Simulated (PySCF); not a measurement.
## Core-level calculation, with input and output: GaH$_{2}$O (charge +1)

GaH$_{2}$O, charge +1, computed with delta-SCF UKS SCAN, pcX-2 on the ionised atom, pcseg-1 elsewhere, spin-free X2C (PySCF 2.14.0).

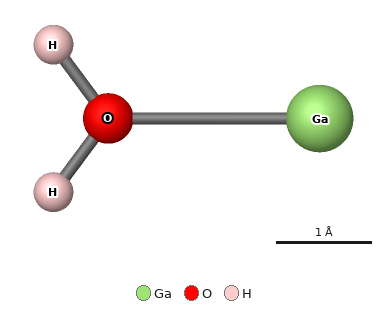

Fig. 1: The input geometry (ball-and-stick view, seen on its broad side). Sticks mark near contacts.

## Input file
```
{"job": {"kind": "xps", "holes": 4}, "charge": 1, "multiplicity": 1, "parts": [{"atoms": "0-0", "charge": 1, "multiplicity": 1}, {"atoms": "1-3", "charge": 0, "multiplicity": 1}]}
Ga     0.394464     0.181593    -0.293718
O     -0.605383     0.683791    -2.218259
H     -1.498952     0.429721    -2.487522
H     -0.230031     1.199002    -2.945711
```

The first line tells a small driver script what to run in PySCF; the rest is the geometry in Å.

Run as:
```bash
OMP_NUM_THREADS=1 python <driver script> task.json out
```

## The program's output
```
ground state, core basis on atom 1 (O), 82 functions
  cycle   1  E = -2015.87225402  |g| = 6.75e-01
  cycle   2  E = -2015.60697328  |g| = 1.34e+00
  cycle   3  E = -2015.94777903  |g| = 9.26e-02
  cycle   4  E = -2015.94972847  |g| = 1.40e-02
  cycle   5  E = -2015.94978811  |g| = 3.14e-03
  cycle   6  E = -2015.94979194  |g| = 1.10e-03
  cycle   7  E = -2015.94979177  |g| = 6.09e-05
  E(ground) = -2016.20513391 Eh
hole in O 1s of atom 1
  cycle   1  E = -1995.08606812  |g| = 2.21e+00
  cycle   2  E = -1994.87006687  |g| = 2.04e+00
  cycle   3  E = -1995.85302608  |g| = 3.09e-01
  cycle   4  E = -1995.87508869  |g| = 2.80e-02
  cycle   5  E = -1995.87534644  |g| = 1.09e-02
  cycle   6  E = -1995.87540351  |g| = 1.86e-03
  cycle   7  E = -1995.87540771  |g| = 6.01e-04
  cycle   8  E = -1995.87540661  |g| = 1.71e-04
  E(ion) = -1996.13223619 Eh   <S^2> = 0.7613   hole on atom = 1.000   binding energy = 546.211 eV

== part 2 alone, relaxed ==
ground state, core basis on atom 0 (O), 55 functions
  cycle   1  E = -76.38061728  |g| = 7.62e-01
  cycle   2  E = -76.18837516  |g| = 1.30e+00
  cycle   3  E = -76.47913269  |g| = 5.08e-02
  cycle   4  E = -76.47942340  |g| = 1.11e-02
  cycle   5  E = -76.47943758  |g| = 2.41e-03
  cycle   6  E = -76.47943861  |g| = 4.17e-05
  E(ground) = -76.47788693 Eh
hole in O 1s of atom 0
  cycle   1  E = -55.87847092  |g| = 2.20e+00
  cycle   2  E = -55.71940138  |g| = 1.99e+00
  cycle   3  E = -56.62589077  |g| = 2.82e-01
  cycle   4  E = -56.64194131  |g| = 1.89e-02
  cycle   5  E = -56.64202559  |g| = 6.96e-03
  cycle   6  E = -56.64204211  |g| = 1.48e-03
  cycle   7  E = -56.64204335  |g| = 3.27e-04
  E(ion) = -56.64207252 Eh   <S^2> = 0.7611   hole on atom = 1.000   binding energy = 539.760 eV
```

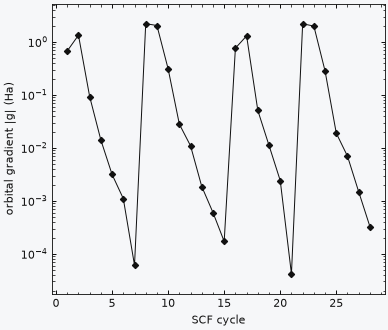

Fig. 2: Convergence of the self-consistent field: orbital gradient |g| against the SCF cycle. All cycles printed in the log are drawn one after another.

## Summary

| quantity | value |
| --- | --- |
| outcome | converged |
| hardware | 1 CPU thread, shared host |
| wall time | 3.8 s |
| peak memory | 0.4 GiB |

Hardware: one thread of Arm Neoverse N1. The machine was shared with other jobs.
